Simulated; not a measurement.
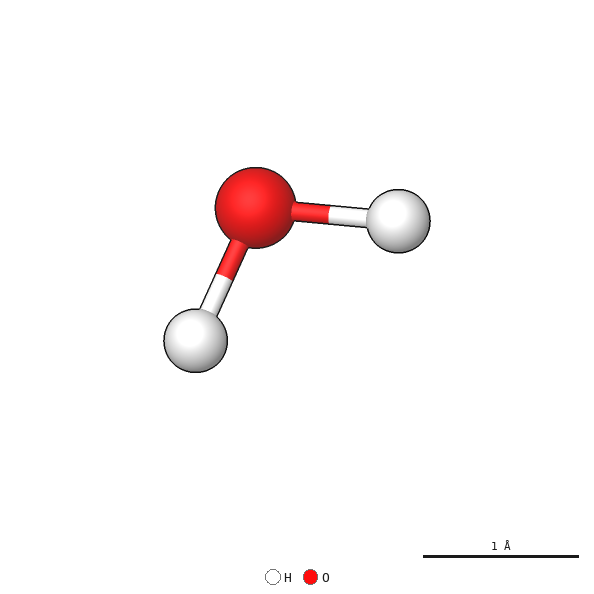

A ball-and-stick model of a molecule.

Computed geometry: PBE0-D4/def2-TZVP optimisation.

Question: What is the molecular formula?

Answer: H₂O, 3 atoms: 2 hydrogen and 1 oxygen.

Question: Give the symmetry (Schoenflies symbol).

Answer: C2v.

Question: How many bonds of each kind are drawn?

Answer: 2 O–H. Sticks follow a distance rule.

The parts below concern this one geometry. Atoms keep their numbers from picture to picture.

**Shape**

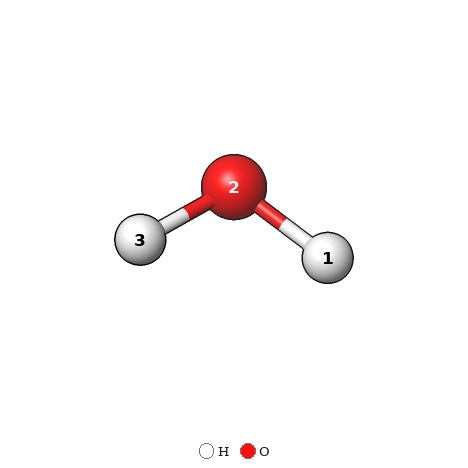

The atoms are numbered.

List the bonds and their lengths.

```
 bond  length (Å)
H1–O2       0.960
O2–H3       0.960
```

**Vibrations**

Harmonic vibrations computed with RKS PBE0-D4/def2-TZVP at a stationary point of the same level.

Question: List the wavenumbers.

Answer: 3 modes: 1623, 3852, 3959 cm⁻¹.

**Electronic properties**

Properties computed with RKS PBE0-D4/def2-TZVPP.

Predict the main results.

- HOMO energy (Kohn–Sham orbital): −8.90 eV
- LUMO energy (Kohn–Sham orbital): 0.85 eV
- HOMO–LUMO gap: 9.75 eV

**Dipole moment**

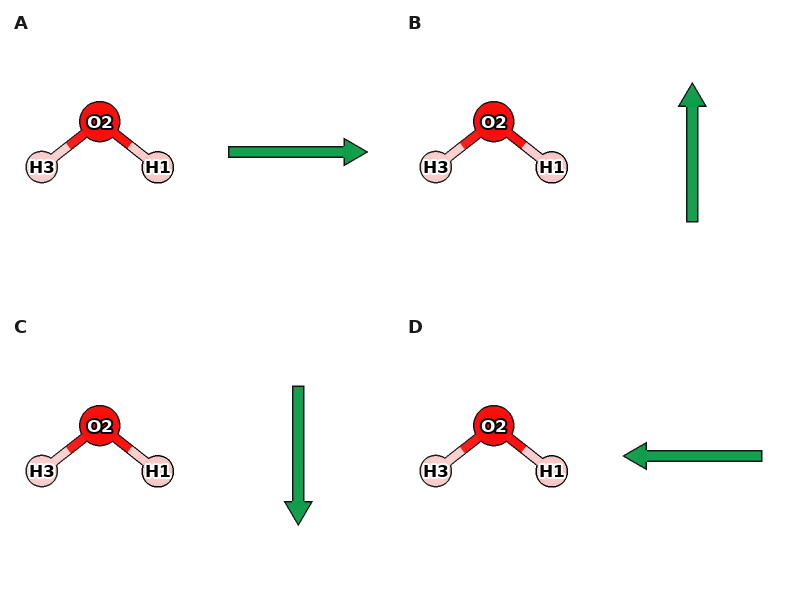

The same molecule four times, each with an arrow. Level of theory: RKS PBE0-D4/def2-TZVP.

Question: Which arrow points along the dipole moment, from the negative to the positive end?

Answer: C. The dipole moment is 2.07 D; it points from the side of O2 to the side of H1, H3 (the outermost atoms at the two ends).

Wall times with 3 atoms in the input: PBE0-D4/def2-TZVPP, 0.2 s; PBE0-D4/def2-TZVP relaxation, 0.65 s; PBE0-D4/def2-TZVP vibrational analysis, 0.75 s. They ran on 2 threads of Arm Neoverse V2. Launch command: `dft run in.yaml --threads 2 --pin off --events-out ev --progress --plain --max-ram 4352MiB`. This isn't a like-for-like benchmark. The hosts were shared with other jobs. The program was a development build.
